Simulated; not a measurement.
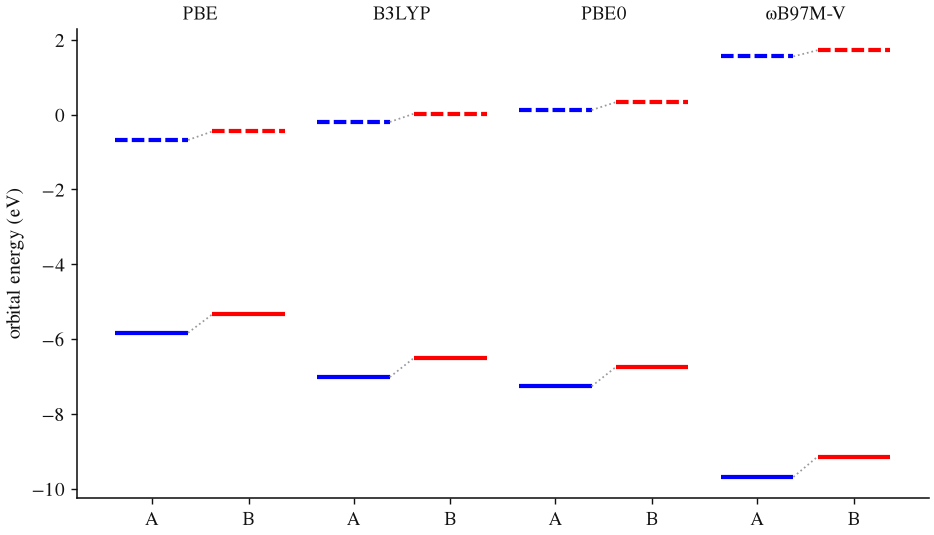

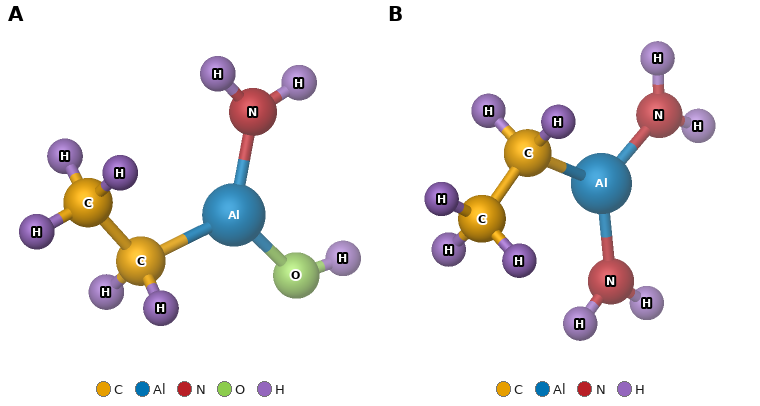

One change: A, C₂H₈AlNO (SMILES C[CH2][Al]([NH2])[OH]), becomes B, C₂H₉AlN₂ (SMILES C[CH2][Al]([NH2])[NH2]). OH on Al is replaced by NH₂. HOMO (solid) and LUMO (dashed) computed in def2-TZVPP at PBE0-D4/def2-TZVP geometries, both minima by their frequencies, gas phase. Empty levels above zero depend strongly on the basis.

Q: What does the change do to HOMO and LUMO?

A: PBE: the HOMO rises by 0.49 eV, the LUMO rises by 0.23 eV, and the separation goes from 5.15 to 4.89 eV. B3LYP: the HOMO rises by 0.51 eV, the LUMO rises by 0.22 eV, and the separation goes from 6.82 to 6.53 eV. PBE0: the HOMO rises by 0.51 eV, the LUMO rises by 0.21 eV, and the separation goes from 7.38 to 7.08 eV. ωB97M-V: the HOMO rises by 0.54 eV, the LUMO rises by 0.17 eV, and the separation goes from 11.24 to 10.86 eV.

Q: Do the functionals agree on the effect?

A: They agree on the direction for both levels; the HOMO shift lies between 0.49 and 0.54 eV and the LUMO shift between 0.17 and 0.23 eV, while the separations themselves differ by up to 6.1 eV between functionals.

Caveats: one conformer of each flexible molecule.
